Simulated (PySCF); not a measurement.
**Single-point calculation, with input and output: SnNH$_{2}$F$_{3}$**

- system: SnNH$_{2}$F$_{3}$, SMILES [NH2][Sn]([F])([F])[F]
- method: HF/STO-3G, RHF (PySCF 2.14.0)

The geometry was optimised with PBE0-D4/def2-TZVP.

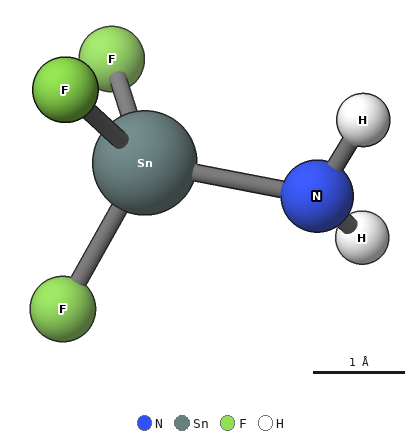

*The structure (ball-and-stick view, seen at a tilt). Sticks mark near contacts.*

Bond lengths as drawn: F–Sn 1.89 to 1.90 Å, H–N 1.01 Å and N–Sn 1.98 Å.

Input file (run.py)
```python
from pyscf import gto, scf

mol = gto.M(
    atom='''
N     -0.464140     1.072995     0.622803
Sn     0.395174    -0.493908    -0.233849
F      0.863095    -1.779512     1.068299
F     -0.602406    -1.454127    -1.530135
F      1.969508     0.030165    -1.136139
H     -0.706003     1.796819    -0.042937
H     -1.294121     0.823371     1.146920
''',
    max_memory=1860,
    spin=0,
    charge=0,
    verbose=3,
    basis='sto-3g',
)

calc0 = scf.RHF(mol)
calc0.conv_tol = 1e-10
calc0.kernel()
if not calc0.converged:
    calc0 = calc0.newton().run(calc0.mo_coeff, calc0.mo_occ)

etot = calc0.e_tot
print(f'total energy: {etot:.8f} hartree')
```

Launch command:
```bash
OMP_NUM_THREADS=1 python run.py
```

Output
```
converged SCF energy = -6312.33870619504
total energy: -6312.33870620 hartree
```

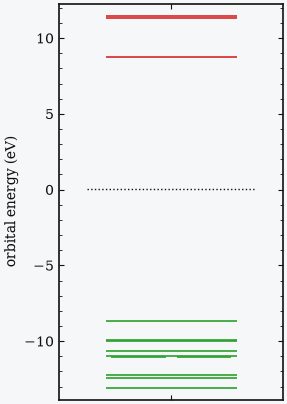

*Orbital energies near the frontier; the dotted line parts filled from empty levels, and levels within 0.02 eV of each other stand side by side.*

Highest filled −8.68 eV, lowest empty 8.74 eV, 17.42 eV apart.

Results in brief

```csv
quantity,value
outcome,converged
total energy,−6312.338706 hartree
basis functions,49
HOMO,−8.68 eV
LUMO,8.74 eV
dipole moment,2.04 D
hardware,"1 thread of AMD EPYC (Zen 3), 189 GiB of memory available, shared host"
wall time,3.6 s
peak memory,0.13 GiB
```

Notes

Further notes kept with the run: no relativistic term for heavy atoms.
